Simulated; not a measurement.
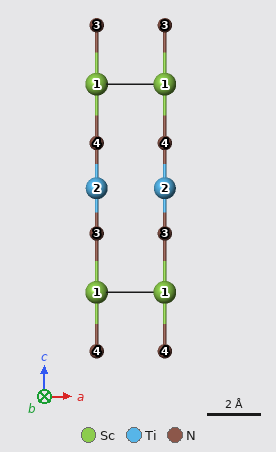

Starting structure of a crystal of ScTiN2 (a generated structure, set up in P6/mmm) (coarse preliminary run). The picture is a ball-and-stick view of the cell of the calculation, seen along the b axis.

Method: DFT PBE, scalar-relativistic, plane waves, PAW.

The input:
```yaml
crystal:
  lattice:
    - [2.98122167, 0.0, 0.0]
    - [-1.49061083, 2.5818137, 0.0]
    - [0.0, 0.0, 7.88849935]
  atoms:
    - { symbol: Sc, position: [0.0, 0.0, 0.0] }
    - { symbol: Ti, position: [0.0, 0.0, 0.5], spin: 1.0 }
    - { symbol: "N", position: [0.0, 0.0, 0.28282626] }
    - { symbol: "N", position: [0.0, 0.0, 0.71717374] }
basis:
  ecutwfc: 420
kpoints:
  mp_grid: { grid: [6, 6, 2] }
hamiltonian:
  xc: pbe
scf:
  occupations: { method: gaussian, width: 0.1 }
  lower_state_search: "off"
output:
  forces: true
  stress: true
  eigenvalues: true
  populations: true
magnetization:
  spin_polarized: true
relax:
  adjacent_minimum: "off"
  f_tol: 0.04
  max_steps: 70
  cell: { stress_tol: 0.4 }
```

Run as
```bash
dft run input.yaml --threads 1 --pin off --max-ram 2560MiB --backend cpu --events-out ev --progress --plain --runs-dir out
```

### What does the optimiser find from here?

After 8 accepted moves (10 points after the start) the energy has fallen by 420 meV per atom. The largest force component goes from 5.1 to 0.018 eV/Å. Pressure: 15.38 GPa at the start and 0.04 GPa at the end. The SCF was repeated twice at an unchanged geometry on a basis and grid sized afresh for the cell, which shifted the energy by 35.4 meV per atom at most. The largest moves relative to the cell, 0.18 Å, are those of N3 and N4. N4 goes along +c. Ti and Sc stay in place. The volume changes by +41.0 %, with a = b 2.981 → 3.613 Å (+21.2 %), c 7.888 → 7.572 Å (−4.0 %). Among the contacts that change: Ti2–Ti2 2.981 → 3.613 Å, Sc1–Sc1 2.981 → 3.613 Å, Sc1–N3 2.231 → 1.962 Å, Ti2–N3 1.713 → 1.823 Å. The space group stays P6/mmm (No. 191). The program noted that the starting moments weren't kept. The run may lie on a higher electronic state than the lowest, so the end point isn't shown to be the ground-state structure.

The structure at the end:

```xyz
4
Lattice="3.6133 0.0000 0.0000 -1.8067 3.1292 0.0000 0.0000 0.0000 7.5715" Properties=species:S:1:pos:R:3 pbc="T T T"
Sc    0.0000    0.0000    0.0000
Ti    0.0000    0.0000    3.7858
N     0.0000    0.0000    1.9623
N     0.0000    0.0000    5.6092
```

The end point in the same view:

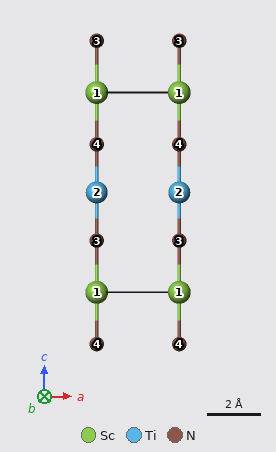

Limits of the set-up: the k-point mesh is coarse for a cell with partly filled bands.

Timing: a run of the PBE cell relaxation behind this (4 atoms in its input) took 99 s of wall time on one thread of Arm Neoverse V1, with a peak memory of 0.41 GiB. The host was shared, and the program was a development build.
